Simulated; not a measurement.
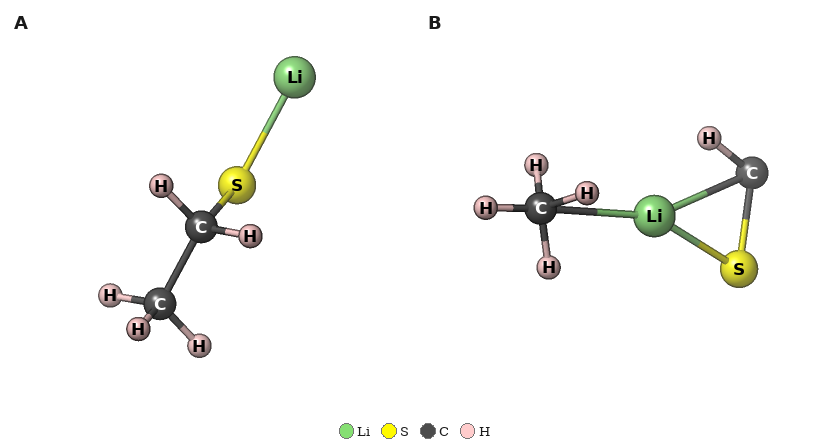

2 stationary structures of one formula. Geometries: PBE0-D4/def2-TZVP. Electronic energies: ωB97M-V/def2-TZVPP, without zero-point energy. No frequency run is at hand to confirm each as a minimum. Each is one conformer, not always the lowest.

Which structure is the most stable?

A is lowest; B lies 2.507 eV above it.

Give E(B) − E(A) in eV at these levels too: PBE0-D4/def2-TZVP; r2SCAN-D4/def2-TZVPP; PBE-D4/def2-TZVPP; RHF-CCSD(T) (frozen core)/def2-TZVPP; ωB97M-V/def2-TZVPP; PBE0-D4/def2-TZVPP; B3LYP-D4/def2-TZVPP.

```csv
level,E(B) − E(A) (eV)
PBE0-D4/def2-TZVP,+2.678
r2SCAN-D4/def2-TZVPP,+2.508
PBE-D4/def2-TZVPP,+2.440
RHF-CCSD(T) (frozen core)/def2-TZVPP,+2.415
ωB97M-V/def2-TZVPP,+2.507
PBE0-D4/def2-TZVPP,+2.649
B3LYP-D4/def2-TZVPP,+2.425
```

Timing: 14 timed runs behind this (inputs of 9 atoms) took 3.4 to 73 s of wall time each (median 7.5 s), on 2 threads of Intel Xeon Platinum 8175M. The hosts were shared, so the times are rough. The program was a development build.
